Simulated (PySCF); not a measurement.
**Property calculation, with input and output: SiCl$_{2}$F**

- system: SiCl$_{2}$F, multiplicity 2
- method: PBE/aug-cc-pVDZ, UKS (PySCF 2.14.0)

The geometry comes from this level: GFN2-xTB.

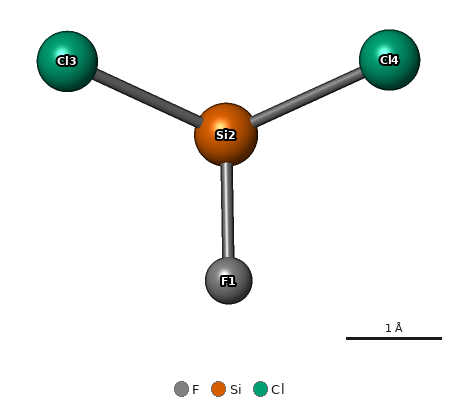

**Figure 1.** The structure as given in the input (ball-and-stick view, seen on its broad side; atoms are numbered from 1 in the order of the input).

Input (run.py):
```python
from pyscf import gto, dft

mol = gto.Mole()
mol.atom = '''
F      2.245599    -0.711387     1.714322
Si     0.118883    -0.797880    -0.483033
Cl    -3.186815    -0.754398     1.382788
Cl     0.822333     2.263646    -2.614096
'''
mol.spin = 1
mol.unit = 'bohr'
mol.verbose = 3
mol.charge = 0
mol.basis = 'aug-cc-pvdz'
mol.max_memory = 1860
mol.build()

mf = dft.UKS(mol, xc='pbe')
mf.grids.level = 2
mf.conv_tol = 1e-10
mf.kernel()
if not mf.converged:
    mf = mf.newton().run(mf.mo_coeff, mf.mo_occ)

e_tot = mf.e_tot
print(f'total energy: {e_tot:.8f} hartree')
mf.analyze()
quad = mf.quad_moment()
```

Hardware: 1 thread of Intel Xeon @ 2.50GHz (Skylake/Cascade Lake), 16 GiB of memory available, shared host.

Launch command:
```bash
OMP_NUM_THREADS=1 python run.py
```

The program's output:
```
WARN: HOMO -0.190016901558324 >= LUMO -0.190016901558324

converged SCF energy = -1309.2489696849  <S^2> = 0.75159353  2S+1 = 2.0015929
total energy: -1309.24896968 hartree
**** MO energy ****
                             alpha | beta                alpha | beta
MO #1   energy= -100.707841845889  | -100.707028621558  occ= 1 | 1
MO #2   energy= -100.707836114091  | -100.707023147627  occ= 1 | 1
MO #3   energy= -65.5549664368155  | -65.5524166647593  occ= 1 | 1
MO #4   energy= -24.300489772727   | -24.2985822601264  occ= 1 | 1
MO #5   energy= -9.20961929483271  | -9.2087864687479   occ= 1 | 1
MO #6   energy= -9.20961565238922  | -9.20878308606341  occ= 1 | 1
MO #7   energy= -7.03186357608858  | -7.03009511439689  occ= 1 | 1
MO #8   energy= -7.03186202620521  | -7.03009382979368  occ= 1 | 1
MO #9   energy= -7.02449266437104  | -7.02352220704941  occ= 1 | 1
MO #10  energy= -7.0244871541736   | -7.02351748056305  occ= 1 | 1
MO #11  energy= -7.02390800852204  | -7.02333691396196  occ= 1 | 1
MO #12  energy= -7.02390091506198  | -7.02333019976149  occ= 1 | 1
MO #13  energy= -5.17526866066156  | -5.17178959930831  occ= 1 | 1
MO #14  energy= -3.58792121490849  | -3.58490436827411  occ= 1 | 1
MO #15  energy= -3.58723761984208  | -3.58446534868594  occ= 1 | 1
MO #16  energy= -3.58702065711314  | -3.58076835034066  occ= 1 | 1
MO #17  energy= -1.11239018901618  | -1.10856162925135  occ= 1 | 1
MO #18  energy= -0.805414958166732 | -0.800668191968052 occ= 1 | 1
MO #19  energy= -0.784719017016043 | -0.780190999002154 occ= 1 | 1
MO #20  energy= -0.517759448647575 | -0.508725784542136 occ= 1 | 1
MO #21  energy= -0.435631889230309 | -0.429255576264354 occ= 1 | 1
MO #22  energy= -0.426725693365198 | -0.422514204130953 occ= 1 | 1
MO #23  energy= -0.408251286144246 | -0.399774216886646 occ= 1 | 1
MO #24  energy= -0.374538978048171 | -0.370195889658006 occ= 1 | 1
MO #25  energy= -0.346706275731786 | -0.340992187168532 occ= 1 | 1
MO #26  energy= -0.331718088784791 | -0.32892139622414  occ= 1 | 1
MO #27  energy= -0.320318291380132 | -0.317038879356017 occ= 1 | 1
MO #28  energy= -0.311916189363619 | -0.310049461835447 occ= 1 | 1
MO #29  energy= -0.224694194142939 | -0.162891994888434 occ= 1 | 0
MO #30  energy= -0.0413376468141573 | -0.0237970693920788 occ= 0 | 0
MO #31  energy= -0.0193653858092149 | -0.0121729549258731 occ= 0 | 0
MO #32  energy= -0.0155827894567832 | -0.00095558069702939 occ= 0 | 0
MO #33  energy= -0.00253692389129689 | 0.00658665263857472 occ= 0 | 0
MO #34  energy= 0.018748269034174  | 0.0284373289442401 occ= 0 | 0
MO #35  energy= 0.03187567982125   | 0.0373986007792224 occ= 0 | 0
MO #36  energy= 0.0343498375704332 | 0.0482068874360806 occ= 0 | 0
MO #37  energy= 0.0560071234746751 | 0.0621595796140824 occ= 0 | 0
MO #38  energy= 0.0670616413780358 | 0.0713162305809991 occ= 0 | 0
MO #39  energy= 0.0762172804161443 | 0.0783145127707954 occ= 0 | 0
MO #40  energy= 0.0816813527960809 | 0.08627062864955   occ= 0 | 0
MO #41  energy= 0.0880048577820185 | 0.0937185306692907 occ= 0 | 0
MO #42  energy= 0.112848562716396  | 0.115573319414297  occ= 0 | 0
MO #43  energy= 0.117454270064131  | 0.124325515462609  occ= 0 | 0
MO #44  energy= 0.129209742453931  | 0.143062551787838  occ= 0 | 0
MO #45  energy= 0.150584092904265  | 0.152852620928451  occ= 0 | 0
MO #46  energy= 0.155216668360998  | 0.161957892939571  occ= 0 | 0
MO #47  energy= 0.159799918198155  | 0.165503984634409  occ= 0 | 0
MO #48  energy= 0.194609078042095  | 0.208161260575989  occ= 0 | 0
MO #49  energy= 0.207580021015188  | 0.211463977445454  occ= 0 | 0
MO #50  energy= 0.20912564417512   | 0.214921424396281  occ= 0 | 0
MO #51  energy= 0.217876809766262  | 0.222698025711537  occ= 0 | 0
MO #52  energy= 0.246369163317922  | 0.249394829013819  occ= 0 | 0
MO #53  energy= 0.28785587999976   | 0.292800847730322  occ= 0 | 0
MO #54  energy= 0.292299337670929  | 0.2947079059853    occ= 0 | 0
MO #55  energy= 0.293743922645726  | 0.315348262608875  occ= 0 | 0
MO #56  energy= 0.309556184886492  | 0.324775480167648  occ= 0 | 0
MO #57  energy= 0.318775065015181  | 0.3312150526176    occ= 0 | 0
MO #58  energy= 0.333037998091092  | 0.342099079333438  occ= 0 | 0
MO #59  energy= 0.373032945701918  | 0.382071739457923  occ= 0 | 0
MO #60  energy= 0.380413701538991  | 0.387538276425792  occ= 0 | 0
MO #61  energy= 0.395895950602819  | 0.4100312094771    occ= 0 | 0
MO #62  energy= 0.403556153993955  | 0.411387093031803  occ= 0 | 0
MO #63  energy= 0.417252739542911  | 0.423788698879925  occ= 0 | 0
MO #64  energy= 0.44178137074312   | 0.449770982884514  occ= 0 | 0
MO #65  energy= 0.513609249293957  | 0.532812223130219  occ= 0 | 0
MO #66  energy= 0.547783539143345  | 0.563443952657855  occ= 0 | 0
MO #67  energy= 0.552685248064625  | 0.568210671022408  occ= 0 | 0
MO #68  energy= 0.571946492271472  | 0.589226027374089  occ= 0 | 0
MO #69  energy= 0.598805450609913  | 0.621662481161351  occ= 0 | 0
MO #70  energy= 0.646049445825906  | 0.659051901931472  occ= 0 | 0
MO #71  energy= 0.695365868808735  | 0.702533314457917  occ= 0 | 0
MO #72  energy= 0.712816662028698  | 0.721370776718657  occ= 0 | 0
MO #73  energy= 0.719890210808429  | 0.734845881860103  occ= 0 | 0
MO #74  energy= 0.746372058796988  | 0.751492876076785  occ= 0 | 0
MO #75  energy= 0.755113561419134  | 0.758602108888729  occ= 0 | 0
MO #76  energy= 0.845534210343585  | 0.849818390305572  occ= 0 | 0
MO #77  energy= 0.855705439204738  | 0.858889547170666  occ= 0 | 0
MO #78  energy= 0.868415606429466  | 0.874042124304474  occ= 0 | 0
MO #79  energy= 1.04920432686421   | 1.05226917350717   occ= 0 | 0
MO #80  energy= 1.0546829968166    | 1.06115845612185   occ= 0 | 0
MO #81  energy= 1.08686082020544   | 1.09002925640353   occ= 0 | 0
MO #82  energy= 1.09306140862302   | 1.09577258829188   occ= 0 | 0
MO #83  energy= 1.10100170016419   | 1.10403718768218   occ= 0 | 0
MO #84  energy= 1.11965674854068   | 1.12223742317923   occ= 0 | 0
MO #85  energy= 1.14174819950333   | 1.14847595405445   occ= 0 | 0
MO #86  energy= 1.15991094195875   | 1.16803585741735   occ= 0 | 0
MO #87  energy= 1.16518811057068   | 1.17185649821846   occ= 0 | 0
MO #88  energy= 1.20147024519291   | 1.20538729955307   occ= 0 | 0
MO #89  energy= 1.22902088285183   | 1.23293902235936   occ= 0 | 0
MO #90  energy= 1.23223011013044   | 1.23492536995341   occ= 0 | 0
MO #91  energy= 1.26925525446914   | 1.27417070525128   occ= 0 | 0
MO #92  energy= 1.29831786814234   | 1.30046383462863   occ= 0 | 0
MO #93  energy= 1.34928468090467   | 1.35365356110064   occ= 0 | 0
MO #94  energy= 1.37336592853051   | 1.37884787466013   occ= 0 | 0
MO #95  energy= 1.40133008901586   | 1.41000788821747   occ= 0 | 0
MO #96  energy= 1.47112931529984   | 1.47759939433111   occ= 0 | 0
MO #97  energy= 1.65246987812134   | 1.65450490756405   occ= 0 | 0
MO #98  energy= 1.79459591943318   | 1.79851353749696   occ= 0 | 0
MO #99  energy= 2.54630450006718   | 2.55415696833986   occ= 0 | 0
MO #100 energy= 4.32230971462644   | 4.32537023498399   occ= 0 | 0
MO #101 energy= 4.32667396619216   | 4.3305025398145    occ= 0 | 0
MO #102 energy= 4.40304690373677   | 4.40845984472444   occ= 0 | 0
MO #103 energy= 4.4449380665195    | 4.44713961721669   occ= 0 | 0
MO #104 energy= 4.50245700620092   | 4.50707908595711   occ= 0 | 0

To work with the spin densities directly, `use mulliken_meta_spin()` only printing them here.

 ** Mulliken spin pop alpha/beta on meta-lowdin orthogonal AOs **
 ** Mulliken Spin Density (per atom)  **
spin density of  0 F =      0.05438
spin density of  1 Si =      0.74296
spin density of  2 Cl =      0.10134
spin density of  3 Cl =      0.10131
 ** Mulliken pop alpha/beta on meta-lowdin orthogonal AOs **
 ** Mulliken atomic charges   ( Nelec_alpha | Nelec_beta ) **
charge of  0F =     -0.47094  (     4.76266      4.70828 )
charge of  1Si =      0.89102  (     6.92597      6.18301 )
charge of  2Cl =     -0.21005  (     8.65570      8.55435 )
charge of  3Cl =     -0.21003  (     8.65567      8.55436 )
Dipole moment(X, Y, Z, Debye): -0.46633, -0.36999, -0.74676
Traceless quadrupole moment (Debye*A):
```

Results in brief:

- outcome: converged
- total energy: −1309.248970 hartree
- basis functions: 104
- ⟨S²⟩: 0.752
- dipole moment: 0.95 D
- wall time: 9.6 s
- peak memory: 0.42 GiB
